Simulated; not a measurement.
# Single-point calculation, with input and output: GaAs

GaAs (F-43m, 2 atoms in the cell), set up with density functional or hybrid calculation with the settings of its input, plane waves.

The structure was built on a prototype by a generator. The geometry comes from this level: r2SCAN.

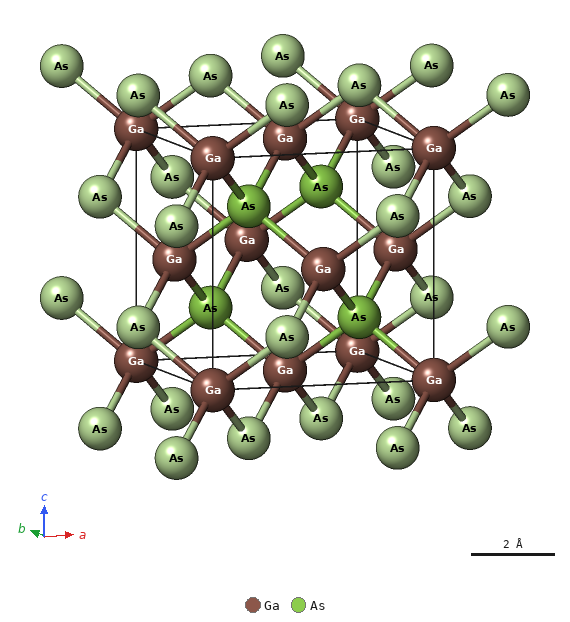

**Figure 1.** The structure as given in the input (ball-and-stick view of the cell 4 times as large as that of the calculation, set on its symmetry axes, seen slightly off an axis; neighbours outside the cell are drawn fainter). An atom can appear more than once, as a periodic image. Near neighbours in the periodic cell (some may lie outside the picture): Ga has 4 As at 2.45 Å; As has 4 Ga at 2.45 Å.

The input
```yaml
crystal:
  lattice:
    - [0.0, 2.8330850947, 2.8330850947]
    - [2.8330850947, 0.0, 2.8330850947]
    - [2.8330850947, 2.8330850947, 0.0]
  atoms:
    - { symbol: Ga, position: [0.0, 0.0, 0.0] }
    - { symbol: As, position: [0.25, 0.25, 0.25] }
kpoints:
  mp_grid: { grid: [4, 4, 4] }
hamiltonian:
  xc:
    exchange: pbe
    correlation: pbe
    exx: { coeff: -0.2, omega: 0.2078 }
scf:
  occupations: { method: fixed }
  n_extra_bands: 4
output:
  forces: true
  stress: true
  eigenvalues: true
```

Hardware: 4 threads of Arm Neoverse N1, 112 GiB of memory available, shared host.

Launch command:
```bash
dft run input.yaml --threads 4 --pin off --max-ram 3686MiB --backend cpu --events-out ev --progress --plain --runs-dir out
```

The program's output
```
Error: invalid value for `hamiltonian.xc.exx.coeff`: must be finite and in (0, 1]; got -0.2
```

What the run reported

- outcome: refused by the program
- space group (tolerance 0.01 Å): F-43m (216)

What went wrong

Some settings of this run were drawn to be unusual or wrong. The program refused the input: “invalid value for `hamiltonian.xc.exx.coeff`: must be finite and in (0, 1]; got -0.2”

The run behind this (2 atoms in its input) lasted 0.04 s of wall time on 4 threads of Arm Neoverse N1. The machine was shared, so the time is rough. The program was a development build.
